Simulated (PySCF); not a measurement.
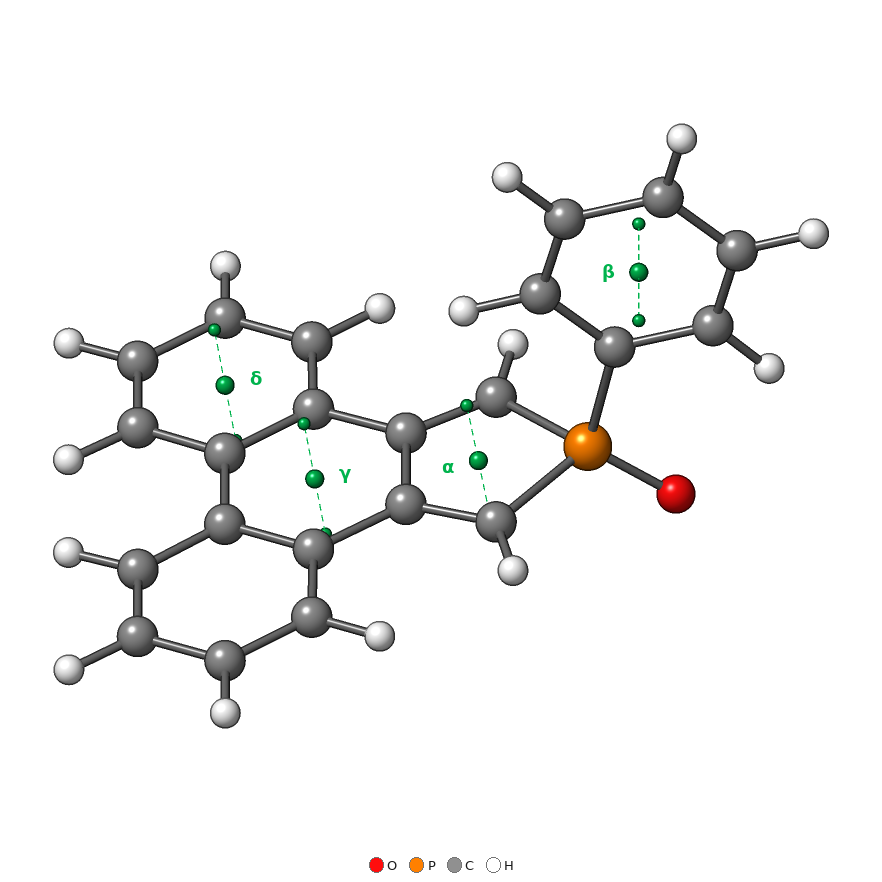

The small points mark where nucleus-independent chemical shifts (NICS) were computed: at the centre of each lettered ring and 1 Å above and below it. The computed structure is the end point of a GFN2-xTB optimisation. No frequency run is at hand to confirm it as a minimum. Method: GIAO PBE0/pcSseg-1 NMR shielding, non-relativistic, gas phase (PySCF 2.14.0).

Give NICS(0), NICS(1) and the out-of-plane component NICS(1)zz for each ring (means of the two sides).

```tsv
ring	members	NICS(0)	NICS(1)	NICS(1)zz
α	C4P	4.1	0.8	8.6
β	C6	−8.3	−11.4	−28.5
γ	C6	6.9	1.1	10.4
δ	C6	−5.4	−9.0	−20.7
```

Values in ppm.

Question: What do the values say about the ring currents?

Answer: Ring β: diatropic, as in an aromatic ring. Ring δ: diatropic, as in an aromatic ring. NICS is one index among several.

The geometry is semi-empirical. Around P such bond lengths and angles can be off by a tenth of an ångström or more and by several degrees, and values that hang on the shape move with them.

The PBE0/pcSseg-1 NMR shielding run behind this (39 atoms in its input) needed 68 s of wall time on 2 threads of Arm Neoverse V1, with a peak memory of 1.7 GiB. The host was shared with other jobs, which can slow a run.
